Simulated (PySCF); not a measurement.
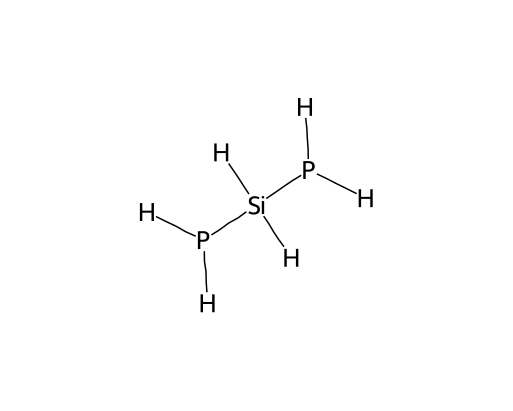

Structural formula above. The geometry was computed by an optimisation with PBE0-D3(BJ)/def2-SVP. No frequency run is at hand to confirm it as a minimum.

What does the molecule look like in three dimensions?

It has 9 atoms: 6 hydrogen, 2 phosphorus and 1 silicon (H6P2Si). Its SMILES string is `P[SiH2]P`. It has no ring. Among its groups: Si–H bond. This geometry has Cs symmetry. Coordination: 2 P trigonal pyramidal; 1 Si tetrahedral.

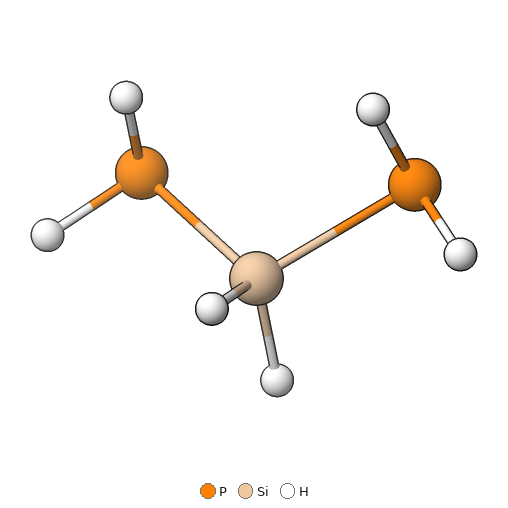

Time and hardware: the PBE0-D3(BJ)/def2-SVP geometry optimisation behind this (9 atoms in its input) needed 11 s of wall time on one thread (processor not recorded).
